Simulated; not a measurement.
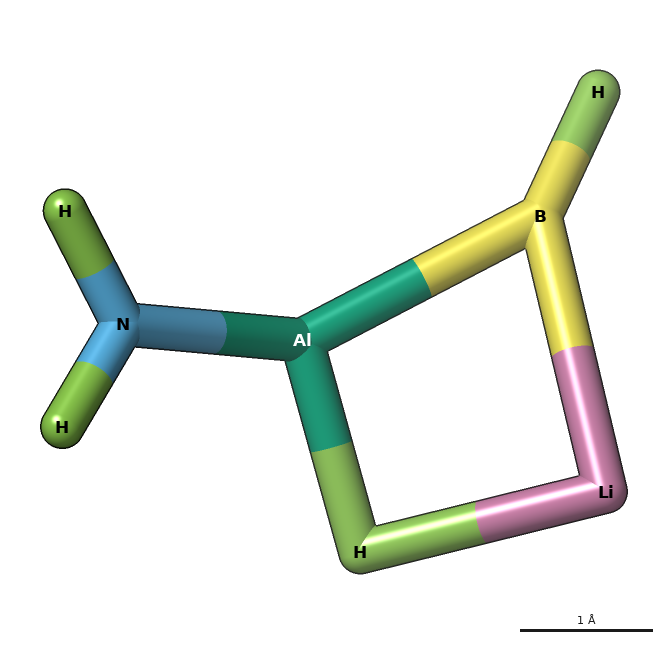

The picture shows a molecular structure as a stick model.

Computed geometry: PBE0-D4/def2-TZVP optimisation. No frequency run is at hand to confirm it as a minimum.

Description:

It has 8 atoms: 1 aluminium, 1 boron, 4 hydrogen, 1 lithium and 1 nitrogen (AlBH₄LiN). The point group is C1. Coordination, clear cases only: 1 Li bent; 1 N trigonal planar.

The parts below concern this one geometry. Atoms keep their numbers from picture to picture.

## Electronic properties

No frequency run is at hand to confirm it as a minimum. Method: RKS PBE0-D4/def2-TZVPP.

Predict the main results.

- HOMO energy (Kohn–Sham orbital): −4.52 eV
- LUMO energy (Kohn–Sham orbital): −2.06 eV
- HOMO–LUMO gap: 2.46 eV
- dispersion correction: −10.5 kJ/mol

## Dipole moment

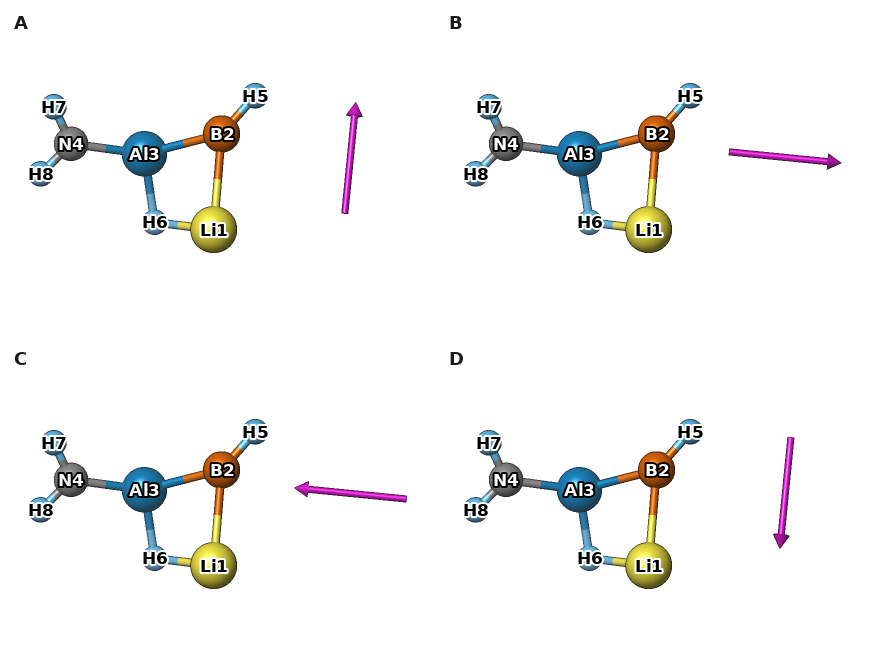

The same molecule four times, each with an arrow. No frequency run is at hand to confirm it as a minimum. Method: RKS PBE0-D4/def2-TZVP.

**Which arrow points along the dipole moment, from the negative to the positive end?**

D. The dipole moment is 3.66 D; it points from the side of H5 to the side of Li1 (the outermost atoms at the two ends).

## Charges

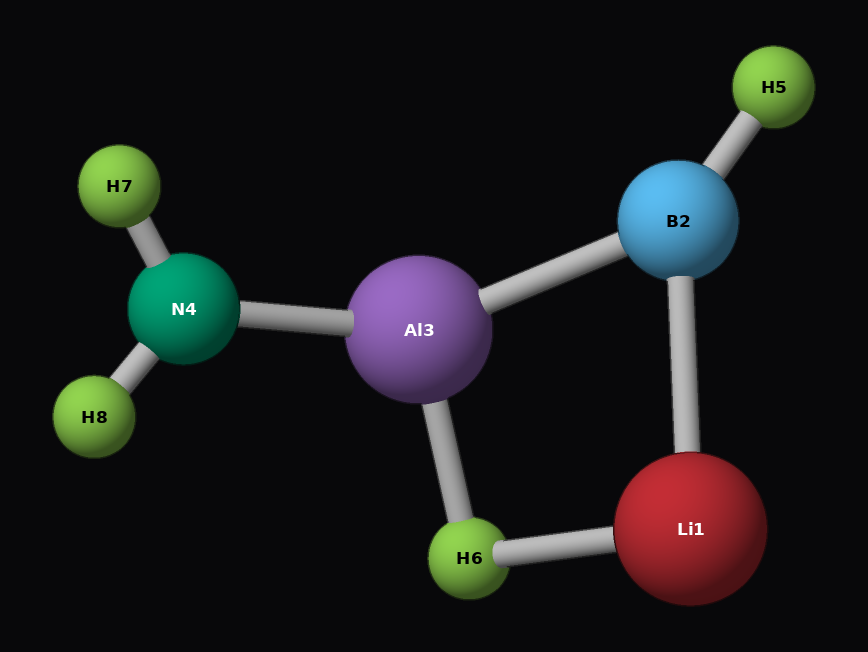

The questions are on Mulliken charges. No frequency run is at hand to confirm it as a minimum. Properties computed with RKS PBE0-D4/def2-TZVP.

**Which atom carries the highest charge (most positive or least negative)?**

Li1 (0.60 e).

**And the lowest?**

N4 (−0.67 e).

Give the Mulliken charges atom by atom.

```
atom  value (e)
 Li1       0.60
  B2      −0.43
 Al3       0.24
  N4      −0.67
  H5       0.04
  H6      −0.24
  H7       0.23
  H8       0.23
```

Mulliken values depend strongly on the basis set and can even reverse the polarity of a bond.

Wall-clock times with 8 atoms in the input: PBE0-D4/def2-TZVPP, 2.3 s; PBE0-D4/def2-TZVP, 17 s. They ran on 2 threads of Arm Neoverse V2. Launch command: `dft run in.yaml --threads 2 --pin off --events-out ev --progress --plain --max-ram 4352MiB`. This isn't a like-for-like benchmark. The hosts were shared, so the times are rough. The program was a development build.
